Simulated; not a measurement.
## K on Ni(110): change of the work function

How does K on the longbridge site change the work function of Ni(110) as the layer fills?

Method: plane-wave DFT, RPBE, built-in PAW.

**1. Set-up**

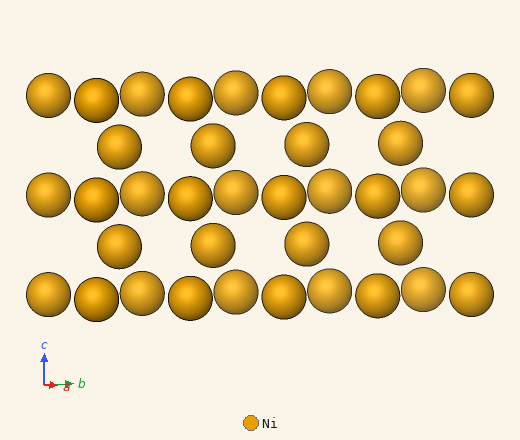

The cell as given, from the side, with the c axis up (nickel orange). 1×4×1 cells are drawn. Some periodic images of atoms are drawn too.

The cell holds 5 atoms: 5 Ni. Cell: a = 3.520 Å, b = 2.489 Å, c = 22.978 Å, α = 90.0°, β = 90.0°, γ = 90.0°. Vacuum lies along c.

**2. The clean slab**

The bare slab comes first, as the zero from which every change is counted. The two lowest layers are held at bulk places and the upper ones relax. The dipole correction removes the false field that a one-sided slab makes across the periodic vacuum, so each face gets a flat vacuum level of its own.

input.yaml reads:

```yaml
crystal:
  lattice:
    - [3.52, 0.0, 0.0]
    - [0.0, 2.4890158698, 0.0]
    - [0.0, 0.0, 22.9780317396]
  atoms:
    - { symbol: Ni, position: [0.0, 0.0, 0.3916784563], spin: 0.7 }
    - { symbol: Ni, position: [0.5, 0.5, 0.4458392281], spin: 0.7 }
    - { symbol: Ni, position: [0.0, 0.0, 0.5], spin: 0.7 }
    - { symbol: Ni, position: [0.5, 0.5, 0.5541607719], spin: 0.7 }
    - { symbol: Ni, position: [0.0, 0.0, 0.6083215437], spin: 0.7 }
magnetization:
  spin_polarized: true
kpoints:
  mp_grid: { grid: [9, 12, 1] }
hamiltonian:
  xc: rpbe
scf:
  occupations: { method: fermi_dirac, width: 0.1 }
  convergence: { dr2_threshold: 1.0e-08 }
efield:
  axis: 3
  dipole_correction: true
  ramp_position: 0.97
  ramp_width: 0.06
relax:
  f_tol: 0.02
  max_steps: 60
  constraints: [{ sites: [0, 1] }]
output:
  write_potential: true
  write_density: true
  volumetric_format: npy
```

Command:

```console
> dft run input.yaml --threads 4 --pin off --max-ram 12288MiB --backend cpu --events-out ev --progress --plain --runs-dir out
```

Numbers of over 12 decimals in the logs are rounded to 6 here.

The program printed:

```text
Engine: dft, aarch64-unknown-linux-gnu
Pseudopotentials: kind: paw
Pseudopotential: Ni, paw, valence charge 18, recommended cutoff 420 eV (normal), Ni.paw
Functional definition: RPBE
  parameter kappa = 0.804
  parameter beta = 0.066725
  exchange = rpbe_x(kappa = kappa, mu = beta*pi^2/3)
  correlation = pbe_c(beta = beta)
Crystal: 5 atoms, lattice volume = 201.318 Å³
Basis set: ecut = 420 eV, 3931 PW (Γ), exchange–correlation on 48×36×320 points (8 copies of the dense FFT grid, shifted against one another)
Bands: 57, of which v1, the nominal top of the filled ones, is band 45 counted from 1 (44 counted from 0)
Symmetry: 4 space group operations
k-points: 35 of 108
Non-local potential: Ni, projectors of the file, l = 0: 3, l = 1: 2, l = 2: 3, l = 3: 1
PAW form: soft (Blöchl's): semilocal exchange-correlation on the pseudo side does not see the compensation charge
PAW frozen core: Ni, regenerated for the run's functional, and the local potential with it (the file was generated under x = pbe(κ = 0.804, μ = 0.219515), c = pbe(β = 0.066725))
PAW one-centre angular grid: Ni, 590 points (default); XC on 64 Gauss nodes
Initial density: superposition of atomic densities (neutral atoms: chi_scale 0, normalization atom)
Starting moments: Σ|m| = 3.5 μB on 5 of 5 sites
Initial wavefunctions: pseudopotential atomic-orbital guess
Functional: x = rpbe, c = pbe(β = 0.066725)
SCF iter   1: F=—  HF=-29216.557987 eV  |F-HF|=—  |Δ(HF+E_count)|=         —  Δρ=1.99e-2 (↑1.85e-2 ↓1.99e-2)  dr2=5.32e0  dr2_m=3.85e-1  M=3.824 μB ∫|m|=3.986 μB  β_m=1.00  ethr=3.10e-3  p=0.000 e·Å  D=5.36e-14 V/Å  ΔV_dip=-0.00 eV  dr2_dipole=2.42e-8  V_vac-E_F(+/−)=6.98/6.98 eV  ⟨swp⟩=10.9  Hψ=20987  notcnv=0  defer=75
Mixer restart at iter 1: flushing history
efield: sawtooth ramp at fractional position 0.9700 (set: `efield.ramp_position`, or a place that a band, a saddle search or an elastic batch's reference lends), width 0.0600; the density the first Hamiltonian is built on has a dipole p = 0.000 e·Å; the dipole correction subtracts the counter field D = 5.36e-14 V/Å, which shifts the + side's vacuum level by -0.00 eV against the − side's; the planar-averaged density in the ramp window peaks in size at 1.0e-5 e/Å³
preconditioner: auto → LDOS  [metal: Δε(μ)=0.005 eV  Ē_g=7.103 eV  σ=0.100 eV  W_gap=0.01  n_scr=38 (ndim 8)  ℏωp=18.5 eV  f_vac=0.647  D(μ)=10.98/eV (n_scr^D=106)]
spin=Collinear: LDOS preconditioning applied to the charge; magnetization (m = ρ↑ − ρ↓) channel mixes plain (no charge-response kernel on spin).
SCF iter   2: F=—  HF=-29217.545983 eV  |F-HF|=—  |Δ(HF+E_count)|=   9.88e-1  Δρ=1.30e-2 (↑1.30e-2 ↓9.62e-3)  dr2=1.40e0  dr2_m=1.43e-2  M=3.837 μB ∫|m|=4.165 μB  β_m=0.36  ethr=3.10e-3  p=-0.000 e·Å  D=-1.01e-5 V/Å  ΔV_dip=0.00 eV  dr2_dipole=2.94e-8  V_vac-E_F(+/−)=5.93/5.93 eV  ⟨swp⟩=3.2  Hψ=6795  notcnv=0  defer=162
density mixer auto → msr1: a metal under ldos (density of states about μ 3.87 of a free-electron gas's, 38 screened modes)
SCF iter   3: F=—  HF=-29219.840654 eV  |F-HF|=—  |Δ(HF+E_count)|=    2.29e0  Δρ=4.29e-3 (↑3.12e-3 ↓4.29e-3)  dr2=1.37e-1  dr2_m=3.37e-3  M=3.867 μB ∫|m|=4.277 μB  β_m=0.44  ethr=1.56e-3  p=-0.000 e·Å  D=-1.41e-5 V/Å  ΔV_dip=0.00 eV  dr2_dipole=1.69e-8  V_vac-E_F(+/−)=5.14/5.14 eV  ⟨swp⟩=3.4  Hψ=6691  notcnv=0  defer=176
SCF iter   4: F=—  HF=-29221.052431 eV  |F-HF|=—  |Δ(HF+E_count)|=         —  Δρ=5.76e-3 (↑4.08e-3 ↓5.76e-3)  dr2=1.24e-1  dr2_m=4.51e-3  M=3.844 μB ∫|m|=4.318 μB  β_m=0.44  ethr=1.52e-4  p=-0.000 e·Å  D=-1.66e-5 V/Å  ΔV_dip=0.00 eV  dr2_dipole=1.62e-8  V_vac-E_F(+/−)=4.71/4.71 eV  ⟨swp⟩=2.8  Hψ=6831  notcnv=0  defer=166
SCF iter   5: F=—  HF=-29221.423045 eV  |F-HF|=—  |Δ(HF+E_count)|=   3.71e-1  Δρ=4.10e-3 (↑1.19e-3 ↓4.10e-3)  dr2=3.62e-2  dr2_m=6.66e-3  M=3.743 μB ∫|m|=4.236 μB  β_m=0.72  ethr=1.38e-4  p=-0.000 e·Å  D=-1.63e-5 V/Å  ΔV_dip=0.00 eV  dr2_dipole=1.22e-8  V_vac-E_F(+/−)=4.57/4.57 eV  ⟨swp⟩=2.2  Hψ=6379  notcnv=0  defer=164
SCF iter   6: F=—  HF=-29221.548163 eV  |F-HF|=—  |Δ(HF+E_count)|=   1.25e-1  Δρ=3.69e-3 (↑1.32e-3 ↓3.69e-3)  dr2=2.89e-2  dr2_m=3.75e-3  M=3.627 μB ∫|m|=4.129 μB  β_m=0.86  ethr=4.02e-5  p=-0.000 e·Å  D=-9.53e-6 V/Å  ΔV_dip=0.00 eV  dr2_dipole=2.28e-9  V_vac-E_F(+/−)=4.43/4.43 eV  ⟨swp⟩=2.3  Hψ=6475  notcnv=0  defer=172
SCF iter   7: F=—  HF=-29221.549774 eV  |F-HF|=—  |Δ(HF+E_count)|=   1.61e-3  Δρ=1.51e-3 (↑1.06e-3 ↓1.51e-3)  dr2=7.34e-3  dr2_m=2.86e-4  M=3.620 μB ∫|m|=4.119 μB  β_m=0.69  ethr=3.21e-5  p=-0.000 e·Å  D=-4.85e-6 V/Å  ΔV_dip=0.00 eV  dr2_dipole=5.01e-9  V_vac-E_F(+/−)=4.37/4.37 eV  ⟨swp⟩=2.4  Hψ=7207  notcnv=0  defer=185
SCF iter   8: F=—  HF=-29221.548047 eV  |F-HF|=—  |Δ(HF+E_count)|=   1.73e-3  Δρ=4.32e-4 (↑1.37e-4 ↓4.32e-4)  dr2=4.65e-4  dr2_m=1.30e-4  M=3.615 μB ∫|m|=4.115 μB  β_m=0.83  ethr=8.15e-6  p=-0.000 e·Å  D=-1.80e-6 V/Å  ΔV_dip=0.00 eV  dr2_dipole=1.04e-10  V_vac-E_F(+/−)=4.37/4.37 eV  ⟨swp⟩=2.0  Hψ=6198  notcnv=0  defer=187
SCF iter   9: F=—  HF=-29221.548013 eV  |F-HF|=—  |Δ(HF+E_count)|=   3.40e-5  Δρ=1.34e-4 (↑1.27e-4 ↓1.34e-4)  dr2=2.46e-5  dr2_m=2.05e-5  M=3.613 μB ∫|m|=4.115 μB  β_m=0.92  ethr=5.17e-7  p=-0.000 e·Å  D=-1.44e-6 V/Å  ΔV_dip=0.00 eV  dr2_dipole=5.94e-12  V_vac-E_F(+/−)=4.34/4.34 eV  ⟨swp⟩=2.5  Hψ=6283  notcnv=0  defer=187
SCF iter  10: F=—  HF=-29221.548033 eV  |F-HF|=—  |Δ(HF+E_count)|=   1.92e-5  Δρ=1.16e-4 (↑8.04e-5 ↓1.16e-4)  dr2=4.70e-5  dr2_m=2.12e-6  M=3.612 μB ∫|m|=4.114 μB  β_m=0.77  ethr=2.73e-8  p=0.000 e·Å  D=1.73e-6 V/Å  ΔV_dip=-0.00 eV  dr2_dipole=2.47e-11  V_vac-E_F(+/−)=4.34/4.34 eV  ⟨swp⟩=2.3  Hψ=7705  notcnv=0  defer=187
SCF iter  11: F=—  HF=-29221.548027 eV  |F-HF|=—  |Δ(HF+E_count)|=   5.26e-6  Δρ=4.02e-5 (↑2.40e-5 ↓4.02e-5)  dr2=2.13e-6  dr2_m=1.14e-6  M=3.612 μB ∫|m|=4.114 μB  β_m=0.80  ethr=2.73e-8  p=-0.000 e·Å  D=-1.33e-6 V/Å  ΔV_dip=0.00 eV  dr2_dipole=3.85e-11  V_vac-E_F(+/−)=4.34/4.34 eV  ⟨swp⟩=2.0  Hψ=5779  notcnv=0  defer=187
SCF iter  12: F=—  HF=-29221.548027 eV  |F-HF|=—  |Δ(HF+E_count)|=   2.09e-8  Δρ=1.27e-5 (↑6.10e-6 ↓1.27e-5)  dr2=1.31e-7  dr2_m=1.05e-7  M=3.612 μB ∫|m|=4.114 μB  β_m=0.90  ethr=2.36e-9  p=0.000 e·Å  D=1.28e-6 V/Å  ΔV_dip=-0.00 eV  dr2_dipole=4.67e-12  V_vac-E_F(+/−)=4.34/4.34 eV  ⟨swp⟩=2.3  Hψ=6731  notcnv=0  defer=187
[...]
preconditioner: auto → LDOS  [metal: Δε(μ)=0.009 eV  Ē_g=6.711 eV  σ=0.100 eV  W_gap=0.02  n_scr=10 (ndim 8)  ℏωp=18.5 eV  f_vac=0.661  D(μ)=9.46/eV (n_scr^D=76)]
spin=Collinear: LDOS preconditioning applied to the charge; magnetization (m = ρ↑ − ρ↓) channel mixes plain (no charge-response kernel on spin).
SCF iter   2: F=—  HF=-29221.580067 eV  |F-HF|=—  |Δ(HF+E_count)|=   2.53e-5  Δρ=1.18e-4 (↑1.18e-4 ↓1.10e-4)  dr2=8.46e-5  dr2_m=1.91e-6  M=3.604 μB ∫|m|=4.104 μB  β_m=0.32  ethr=6.34e-7  p=-0.002 e·Å  D=-2.21e-3 V/Å  ΔV_dip=0.05 eV  dr2_dipole=2.14e-5  V_vac-E_F(+/−)=4.38/4.33 eV  ⟨swp⟩=1.9  Hψ=5513  notcnv=0  defer=189
density mixer auto → msr1: a metal under ldos (density of states about μ 3.45 of a free-electron gas's, 38 screened modes)
SCF iter   3: F=—  HF=-29221.580067 eV  |F-HF|=—  |Δ(HF+E_count)|=   6.48e-8  Δρ=9.16e-5 (↑9.16e-5 ↓6.65e-5)  dr2=1.01e-5  dr2_m=4.61e-6  M=3.604 μB ∫|m|=4.104 μB  β_m=0.44  ethr=9.40e-8  p=-0.003 e·Å  D=-2.28e-3 V/Å  ΔV_dip=0.05 eV  dr2_dipole=9.28e-7  V_vac-E_F(+/−)=4.38/4.33 eV  ⟨swp⟩=1.8  Hψ=5069  notcnv=0  defer=189
SCF iter   4: F=—  HF=-29221.580075 eV  |F-HF|=—  |Δ(HF+E_count)|=   8.05e-6  Δρ=4.21e-5 (↑4.21e-5 ↓3.93e-5)  dr2=4.89e-6  dr2_m=1.35e-6  M=3.605 μB ∫|m|=4.104 μB  β_m=0.47  ethr=1.12e-8  p=-0.003 e·Å  D=-2.25e-3 V/Å  ΔV_dip=0.05 eV  dr2_dipole=1.05e-7  V_vac-E_F(+/−)=4.38/4.32 eV  ⟨swp⟩=2.0  Hψ=6160  notcnv=0  defer=189
SCF iter   5: F=—  HF=-29221.580078 eV  |F-HF|=—  |Δ(HF+E_count)|=   2.95e-6  Δρ=2.03e-5 (↑2.03e-5 ↓1.78e-5)  dr2=1.15e-6  dr2_m=4.54e-7  M=3.605 μB ∫|m|=4.105 μB  β_m=0.72  ethr=5.44e-9  p=-0.002 e·Å  D=-2.22e-3 V/Å  ΔV_dip=0.05 eV  dr2_dipole=2.12e-9  V_vac-E_F(+/−)=4.37/4.32 eV  ⟨swp⟩=2.0  Hψ=5613  notcnv=0  defer=189
SCF iter   6: F=—  HF=-29221.580079 eV  |F-HF|=—  |Δ(HF+E_count)|=   1.09e-6  Δρ=1.56e-5 (↑8.41e-6 ↓1.56e-5)  dr2=4.75e-7  dr2_m=1.77e-7  M=3.605 μB ∫|m|=4.105 μB  β_m=0.80  ethr=1.27e-9  p=-0.002 e·Å  D=-2.21e-3 V/Å  ΔV_dip=0.05 eV  dr2_dipole=3.74e-8  V_vac-E_F(+/−)=4.37/4.32 eV  ⟨swp⟩=2.2  Hψ=5716  notcnv=0  defer=189
SCF iter   7: F=—  HF=-29221.580079 eV  |F-HF|=—  |Δ(HF+E_count)|=   3.18e-7  Δρ=7.02e-6 (↑7.02e-6 ↓4.43e-6)  dr2=1.28e-7  dr2_m=1.28e-8  M=3.606 μB ∫|m|=4.105 μB  β_m=0.75  ethr=5.28e-10  p=-0.002 e·Å  D=-2.20e-3 V/Å  ΔV_dip=0.05 eV  dr2_dipole=5.08e-12  V_vac-E_F(+/−)=4.37/4.32 eV  ⟨swp⟩=2.3  Hψ=6906  notcnv=0  defer=189
SCF iter   8: F=—  HF=-29221.580079 eV  |F-HF|=—  |Δ(HF+E_count)|=  8.51e-10  Δρ=3.17e-6 (↑1.43e-6 ↓3.17e-6)  dr2=1.98e-8  dr2_m=5.33e-9  M=3.606 μB ∫|m|=4.105 μB  β_m=0.76  ethr=1.42e-10  p=-0.002 e·Å  D=-2.20e-3 V/Å  ΔV_dip=0.05 eV  dr2_dipole=1.50e-9  V_vac-E_F(+/−)=4.37/4.32 eV  ⟨swp⟩=2.0  Hψ=6125  notcnv=0  defer=189
SCF iter   9: F=—  HF=-29221.580079 eV  |F-HF|=—  |Δ(HF+E_count)|=   3.42e-8  Δρ=1.27e-6 (↑1.26e-6 ↓1.27e-6)  dr2=7.69e-9  dr2_m=8.18e-10  M=3.606 μB ∫|m|=4.105 μB  β_m=0.74  ethr=2.20e-11  p=-0.002 e·Å  D=-2.20e-3 V/Å  ΔV_dip=0.05 eV  dr2_dipole=6.89e-10  V_vac-E_F(+/−)=4.37/4.32 eV  ⟨swp⟩=2.9  Hψ=7136  notcnv=0  defer=189
SCF iter  10: F=—  HF=-29221.580079 eV  |F-HF|=—  |Δ(HF+E_count)|=   1.38e-9  Δρ=1.08e-6 (↑9.99e-7 ↓1.08e-6)  dr2=4.00e-9  dr2_m=2.90e-10  M=3.606 μB ∫|m|=4.105 μB  β_m=0.58  ethr=8.55e-12  p=-0.002 e·Å  D=-2.20e-3 V/Å  ΔV_dip=0.05 eV  dr2_dipole=7.83e-13  V_vac-E_F(+/−)=4.37/4.32 eV  ⟨swp⟩=2.6  Hψ=7713  notcnv=0  defer=189
SCF iter  11: F=-29221.580079 eV  HF=-29221.580079 eV  |F-HF|=6.67e-9  |Δ(HF+E_count)|=  3.78e-10  Δρ=1.64e-6 (↑3.34e-7 ↓1.64e-6)  dr2=8.81e-9  dr2_m=1.15e-9  M=3.606 μB ∫|m|=4.105 μB  ethr=4.44e-12  p=-0.002 e·Å  D=-2.20e-3 V/Å  ΔV_dip=0.05 eV  dr2_dipole=1.05e-9  V_vac-E_F(+/−)=4.37/4.32 eV  ⟨swp⟩=6.2  Hψ=24715  notcnv=0
SCF 4 converged in 11 iterations: F = -29221.580079 eV  dr2 = 8.81e-9
relax step   4: F+E_penalty+E_count = -29221.58007918 eV  Δ(F+E_penalty+E_count) = -5.586e-5 eV  max|allowed force component| = 5.789e-3 eV/Å  Δτ_max = 0.0057 Å  (11 SCF iters, accepted)
NSCF: frozen V_eff on 35 k-points
the band table was solved once a step of the walk had ended and its energy, with any forces and stress, was formed, with the checks that follow a solve (22049 applications of the Hamiltonian). They found nothing against the state; the energy, forces and stress were not computed again (output.eigenvalues in the input reference)
WARN: The output density's exchange-correlation potential varies sharply where the density is thin. Do not read a vacuum level from v_tot or v_xc, or from such a field of the output density. On a cell that repeats whose density bears no net charge and no dipole along the vacuum's axis use v_es (v_loc + v_h of the components); under efield.dipole_correction with no amplitude use v_es + v_field, which holds any externa [...]
SCF converged after 11 iterations
Magnetization: 3.6056 μB (46.8028 up, 43.1972 down)
Absolute magnetization: 4.1090 μB (∫|ρ↑−ρ↓|, with the PAW one-centre terms)
Spin contamination: 0.0565 ħ² per cell (⟨S²⟩ above its minimum at these occupations)
Per-site moments (μB) at R_I (Å): [(0.815716, 1.026719), (0.704211, 1.026719), (0.738071, 1.010407), (0.700228, 1.003706), (0.816904, 1.003706)]
Free energy (F): -29221.580079 eV
Harris-Foulkes:  -29221.580079 eV  (|F-HF|=6.67e-9)
Internal energy: -29221.273248 eV  (E = F + TS)
E sigma→0 (E₀):  -29221.426664 eV
Entropy (-TS):   -0.306831 eV (-61.366 meV/atom)
Fermi energy:    1.832571 eV
Dipole field:    D = -0.002157 V/Å  (p = -0.002400 e·Å, saw-weighted, corrected)
Work function:   Φ+ = 4.3727 eV   Φ− = 4.3231 eV
Levels:          The Fermi level and band energies are counted from a zero that moves with the ramp; work functions are not
--- Per-component energies (eV) ---
  E_band       = -2876.403289
  E_kinetic    = 1404.731125
  E_local      = -189086.205352  (includes V_loc(G=0)·N_el)
  E_nonlocal   = 3189.737118
  E_hartree    = 92398.291474
  E_xc         = -418.337118
  E_vxc        = -538.037690  (∫ρ·V_xc dr)
  E_paw        = -8185.091958  (= ΣΔE_a)
  E_vpaw       = -2643.220155  (= ΣTr[D̂ρ^β])
  E_aug_tail   = 0.002762  (compensation charges beyond the density's cutoff)
  E_efield     = 0.000003  (sawtooth field / dipole correction)
  E_vefield    = 0.002019  (∫n·V_field dr)
  E_ewald      = 71475.820425
  E_core_change = -0.221727  (= ΣΔE_core)
  E_smearing   = -0.306831  (= −TS)
  E_closure    = -0.000000  (closes the sum)
  Σ components = -29221.580079   (vs F -29221.580079, Δ=0.00e0)
--- Forces (eV/Å), atoms counted from 1 ---
  atom   1  Ni     0.00000000     0.00000000     0.45397577
  atom   2  Ni     0.00000000     0.00000000    -0.44726126
  atom   3  Ni     0.00000000     0.00000000     0.00095268
  atom   4  Ni     0.00000000     0.00000000    -0.00191798
  atom   5  Ni     0.00000000     0.00000000    -0.00578925
  max |Σ_I F_I| component: 4.00e-5 eV/Å
--- Band table (eV; the first three rows and the last of 70) ---
  k-point 0 ↑: bands = [... 41 lower, 0.6262, 0.8445, 0.9618, 1.0788, 1.1527, 1.1545, 1.2817, 2.9679, ... 8 higher]
  k-point 1 ↑: bands = [... 41 lower, 0.7395, 0.8284, 0.8386, 1.1022, 1.1524, 1.2076, 1.2523, 3.1295, ... 8 higher]
  k-point 2 ↑: bands = [... 41 lower, 0.7634, 0.7922, 0.8175, 1.0411, 1.0719, 1.2892, 1.5109, 3.5999, ... 8 higher]
  k-point 34 ↓: bands = [... 41 lower, 2.0517, 2.0668, 2.0973, 2.2417, 2.9423, 3.2977, 5.4712, 5.9637, ... 8 higher]
--- Relaxed structure (4 steps of the walk, 4 accepted, 0 SCFs on fresh bases) ---
  F+E_penalty+E_count = -29221.58007918 eV   max|allowed force component| = 5.789e-3 eV/Å
  atoms:
    - { symbol: Ni, position: [0.0, 0.0, 0.3916784563] }
    - { symbol: Ni, position: [0.5, 0.5, 0.4458392281] }
    - { symbol: Ni, position: [0.0, 0.0, 0.500221] }
    - { symbol: Ni, position: [0.5, 0.5, 0.557696] }
    - { symbol: Ni, position: [0.0, 0.0, 0.606822] }
```

It took 1.7 min on 4 threads of Arm Neoverse V2, shared host; peak memory 0.9 GiB.

Relaxation path:

```
step  energy less that of the first step (eV)  largest force component (eV/Å)
   1                                   0.0000                          0.6215
   2                                  -0.0173                          0.4230
   3                                  -0.0320                          0.0213
   4                                  -0.0321                          0.0058
```

The run keeps the 4 symmetry operations that it works with, so distortions that break them were not tested.

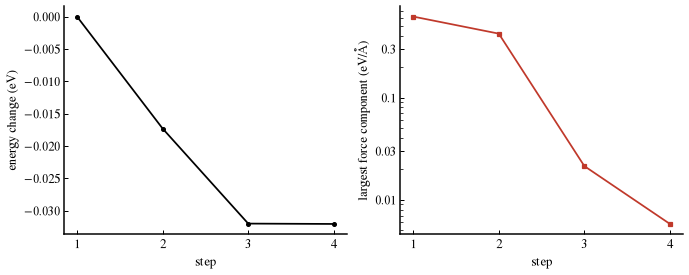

Energy and largest force along the relaxation.

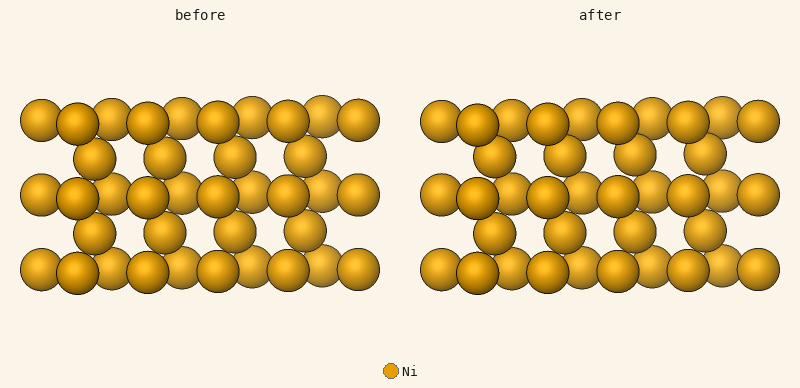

Before and after, at one scale.

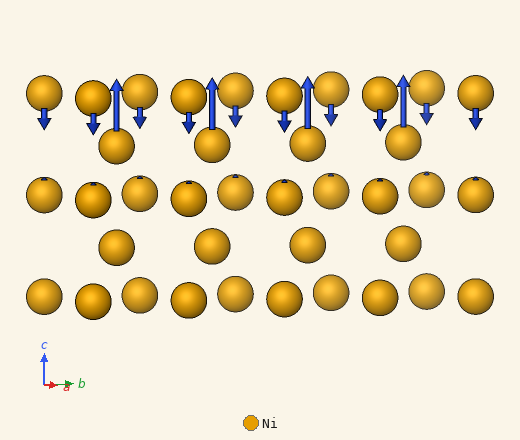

Displacements in the relaxation, exaggerated; the longest in the cell stands for 0.08 Å. 1×4×1 cells are drawn. Some periodic images of atoms are drawn too.

The atoms that moved most (Å):

```
atom     dx     dy      dz  length
 Ni4  0.000  0.000   0.081   0.081
 Ni5  0.000  0.000  -0.034   0.034
 Ni3  0.000  0.000   0.005   0.005
```

Final coordinates:

```xyz
5
Lattice="3.5200 0.0000 0.0000 0.0000 2.4890 0.0000 0.0000 0.0000 22.9780" Properties=species:S:1:pos:R:3
Ni    0.0000    0.0000    9.0000
Ni    1.7600    1.2445   10.2445
Ni    0.0000    0.0000   11.4941
Ni    1.7600    1.2445   12.8148
Ni    0.0000    0.0000   13.9436
```

This step gave:

- energy at zero smearing: -29221.4267 eV
- total moment: 3.606 μB
- site moments: 0.8157, 0.7042, 0.7381, 0.7002, 0.8169 μB
- work function, upper face: 4.373 eV
- work function, lower face: 4.323 eV
- dipole along the normal: -0.002400 e·Å
- step between the vacuum levels: 0.04958 eV

Running mean over 1.245 Å of the planar mean; the ramp of the sawtooth is left out. Table of electron's electrostatic potential energy less the Fermi level by z:

| z (Å) | electron's electrostatic potential energy less the Fermi level (eV) |
| --- | --- |
| 4 | 4.32 |
| 6 | 4.30 |
| 8 | 0.694 |
| 10 | -10.3 |
| 12 | -9.64 |
| 14 | -9.34 |
| 16 | 4.14 |
| 18 | 4.37 |

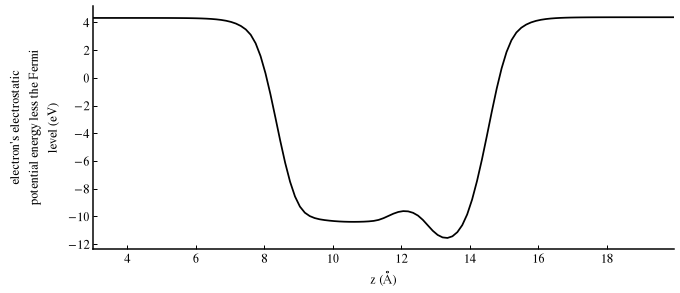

Electron's electrostatic potential energy less the Fermi level against z.

Site moment by atom:

```
atom  site moment (μB)
 Ni1             0.816
 Ni2             0.704
 Ni3             0.738
 Ni4             0.700
 Ni5             0.817
```

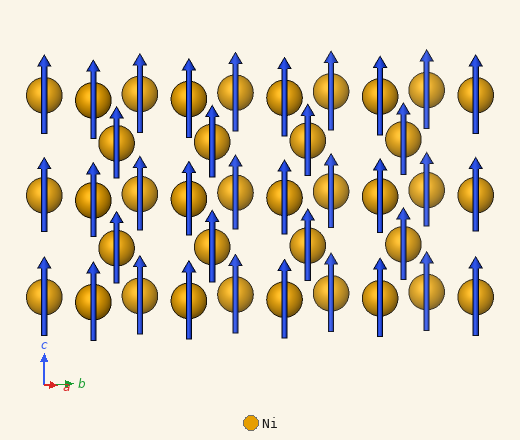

Site moment as arrows, the longest 0.817 μB. Up and down stand for the sign. Arrows give size and sign along the axis of quantisation, drawn up and down the page. 1×4×1 cells are drawn. Some periodic images of atoms are drawn too.

The relaxation took 4 steps and lowered the energy by 0.032 eV; the largest force on the free atoms ends at 0.0058 eV/Å.

The work function of the upper face is 4.37 eV.

[end of part 1 of 6]

[Logs are printed without paths, hosts, clocks, repeated set-up lines and the standing remarks that a program may print on its own settings, such as how far it seeks lower states.]

[Hosts, paths, dates, database ids (printed as entryN), source tags and the programs' standing remarks are cut or masked in the printed files.]

[Maps of the electrostatic potential energy from the program leave out the sawtooth potential of an applied field or a dipole correction, so their vacuum need not be flat; planar profiles and work functions include it.]
